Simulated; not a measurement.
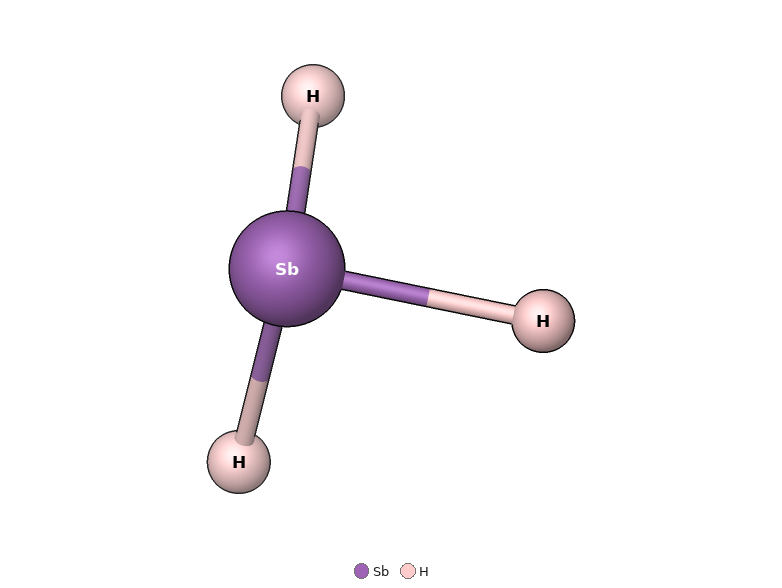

Starting geometry of the run.

The calculation was set up as follows.

```yaml
crystal:
  periodic: [false, false, false]
  atoms:
    - {symbol: Sb, position_ang: [0.456280, -0.309791, -0.464471]}
    - {symbol: H, position_ang: [0.843878, 0.072245, 1.153934]}
    - {symbol: H, position_ang: [-1.039141, -0.984403, 0.008858]}
    - {symbol: H, position_ang: [-0.261017, 1.221949, -0.698321]}
basis:
  gaussian: {orbitals: def2-SVP}
hamiltonian: {xc: {name: r2SCAN}}
md: {timestep: 0.5 fs, n_steps: 20, ensemble: nvt_langevin, temperature: 1500, initial_velocities: maxwell_boltzmann, friction: 0.01, seed: 797}
```

It was started with:

```sh
dft run in.yaml --threads 2 --pin off --events-out ev --progress --plain --max-ram 32768MiB --backend cpu
```

Output (its end):

```
mean field -6587.95241754 eV, -242.1027858701 hartree, gradient 1.9e-5 eV, S^2 0.000000; 0 other end points of the search recorded, 0 dependent functions left out
the calculation of the forces begins
reference -6587.95242522 eV, -242.1027861522 hartree; 13, 13 occupied and 28, 28 virtual orbitals, 490 factors
md step    19: t =     9.50 fs  T =   898.5 K  F+E_penalty+E_count = -6587.95241754 eV  E_kin = 0.464544 eV  (25 SCF iters)
these checks for a lower state are left out or cut short: starts, cluster_reference, orbital_swaps, neighbouring_geometries, increment
490 factors; their error is unknown
mean field -6587.98754996 eV, -242.1040769628 hartree, gradient 1.8e-5 eV, S^2 0.000000; 0 other end points of the search recorded, 0 dependent functions left out
the calculation of the forces begins
reference -6587.98755763 eV, -242.1040772446 hartree; 13, 13 occupied and 28, 28 virtual orbitals, 490 factors
490 factors; their error is unknown
mean field -6587.98754996 eV, -242.1040769628 hartree, gradient 1.8e-5 eV, S^2 0.000000; 1 other end points of the search recorded, 0 dependent functions left out
the calculation of the forces begins
reference -6587.98755763 eV, -242.1040772446 hartree; 13, 13 occupied and 28, 28 virtual orbitals, 490 factors
md step    20: t =    10.00 fs  T =   980.6 K  F+E_penalty+E_count = -6587.98754996 eV  E_kin = 0.507015 eV  (23 SCF iters)
Total energy: -6587.98755763 eV, -242.1040772446 hartree
Atom 0 at     0.457040    -0.307284    -0.474107 Å, force     0.555231     1.264888     0.338360 eV/Å
Atom 1 at     0.727378     0.215510     1.197904 Å, force    -0.170738    -0.420453    -0.565571 eV/Å
Atom 2 at    -1.019068    -0.990950    -0.170015 Å, force    -0.770760    -0.620088     0.412003 eV/Å
Atom 3 at    -0.462622     1.169144    -0.658570 Å, force     0.386267    -0.224348    -0.184792 eV/Å
Dipole moment:     0.023176    -0.065476    -0.032409 e Å
```

The run converged.

Cost: the run behind this (4 atoms in its input) took 15 s of wall time on 2 threads (processor not recorded). The program was a development build.
